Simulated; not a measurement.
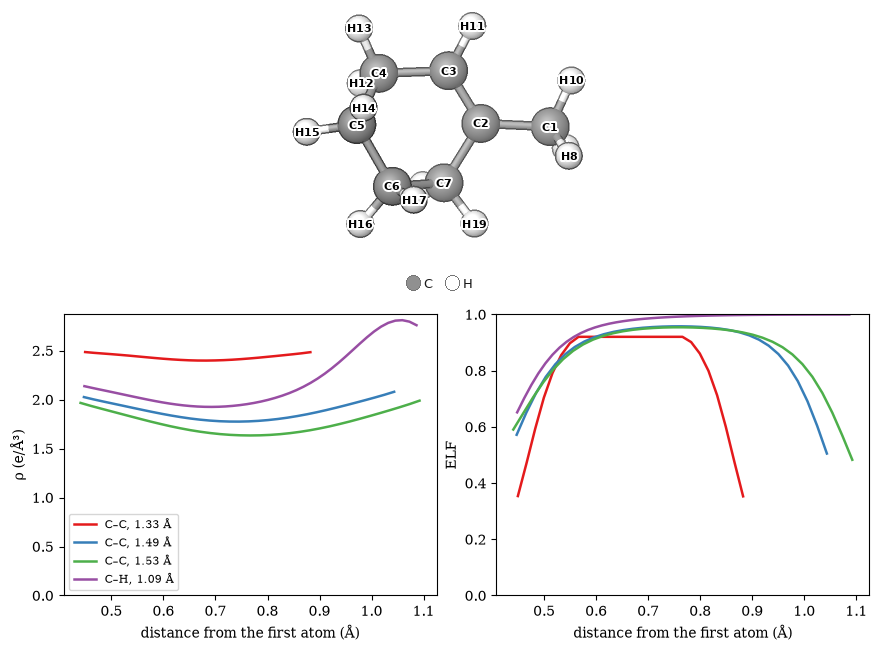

C7H12 (SMILES CC1=CCCCC1). Total electron density and ELF along straight lines between neighbouring atoms. The curves leave out the atomic cores. The structure is drawn too.

Geometry: PBE0-D4/def2-TZVP.

The calculation used RKS PBE0-D4/def2-TZVPP.

```yaml
atoms:
  - { symbol: C, position_ang: [2.0537, 0.1815, 1.3690] }
  - { symbol: C, position_ang: [0.9094, -0.1024, 0.4570] }
  - { symbol: C, position_ang: [0.9952, -0.1035, -0.8721] }
  - { symbol: C, position_ang: [-0.2229, -0.4109, -1.6836] }
  - { symbol: C, position_ang: [-1.4312, 0.3789, -1.1678] }
  - { symbol: C, position_ang: [-1.5630, 0.3407, 0.3654] }
  - { symbol: C, position_ang: [-0.4289, -0.4290, 1.0539] }
  - { symbol: H, position_ang: [1.8381, 1.0407, 2.0138] }
  - { symbol: H, position_ang: [2.2444, -0.6670, 2.0355] }
  - { symbol: H, position_ang: [2.9691, 0.3909, 0.8127] }
  - { symbol: H, position_ang: [1.9362, 0.1142, -1.3694] }
  - { symbol: H, position_ang: [-0.4439, -1.4858, -1.6225] }
  - { symbol: H, position_ang: [-0.0598, -0.1955, -2.7419] }
  - { symbol: H, position_ang: [-1.3196, 1.4156, -1.4954] }
  - { symbol: H, position_ang: [-2.3420, 0.0024, -1.6411] }
  - { symbol: H, position_ang: [-2.5198, -0.0999, 0.6581] }
  - { symbol: H, position_ang: [-1.5666, 1.3624, 0.7537] }
  - { symbol: H, position_ang: [-0.6094, -1.5073, 0.9463] }
  - { symbol: H, position_ang: [-0.4391, -0.2261, 2.1282] }
```

> Compare the contacts.

C–C (1.33 Å): ρ at the midpoint is about 2.4 e/Å³; the ELF peaks at about 0.90 between the atoms (a short, multiple covalent bond).
C–C (1.49 Å): ρ is about 1.8 e/Å³ halfway; the ELF peaks at about 0.95 between the atoms, as expected for a shared electron pair.
C–C (1.53 Å): ρ is about 1.6 e/Å³ halfway; the ELF peaks at about 0.95 between the atoms: a covalent bond.
C–H (1.09 Å): the density is about 2 e/Å³ at the midpoint; the ELF climbs to about 1 towards the hydrogen, as it does in any bond to H: a covalent bond by its length.

The PBE0-D4/def2-TZVPP single point behind this (19 atoms in its input) took 3.8 s on one NVIDIA H100 GPU, with 2 threads of AMD EPYC 7R13. The command was `dft run in.yaml --threads 2 --pin off --events-out ev --progress --plain --max-ram 31744MiB --backend cuda --devices 0, --max-vram 18GiB`. The host and GPU were shared, so the time is rough. The program was a development build.
